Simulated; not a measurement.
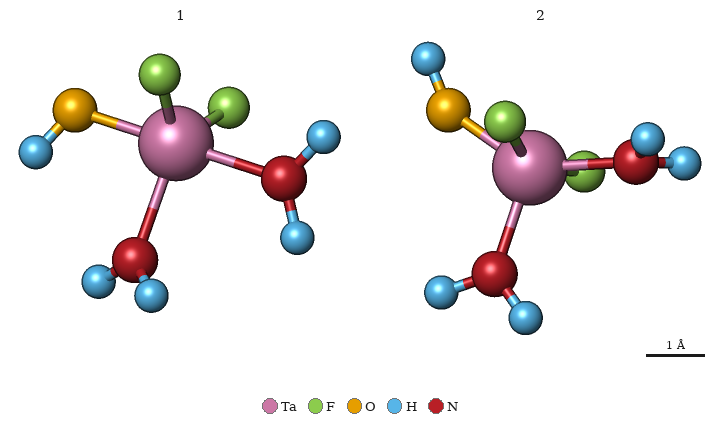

Two geometries of TaN2H5OF2, drawn at one scale. One is the start of a relaxation, the other its converged end. The picture is a ball-and-stick view, seen at a tilt.

Theory: RKS PBE-D4/def2-SVP. (no spin polarisation; force threshold 0.02 eV/Å; at most 40 steps)

Which of the two is the end point?

Structure 2 is the relaxed one. The run prepares the start of a later molecular dynamics calculation, from a guessed geometry. The largest move after the best rigid fit is that of an H atom, 1.74 Å. By element the largest moves are H 1.74 Å, F 1.12 Å, Ta 0.44 Å, N 0.34 Å, O 0.23 Å. Some distances before and after: N–Ta 2.160 → 1.967 Å, N–Ta 2.160 → 2.001 Å, O–Ta 2.020 → 1.919 Å, H–O 1.010 → 0.970 Å. Among the angles between lasting bonds that change: O–Ta–N 180.0° → 144.7°, Ta–O–H 109.5° → 144.0°, F–Ta–F 120.0° → 153.0°. Among other motions, groups turn about N–Ta by about 35°. After 23 accepted moves (24 points after the start) the energy has fallen by 35.9 kcal/mol. Largest force component: 2 eV/Å at the start, 0.017 eV/Å at the end. The line search rejected the trial step at point 21 of the run, counted from 0. Cost: 69 s on 2 threads of Arm Neoverse V2, on a shared host, peak memory 0.18 GiB.
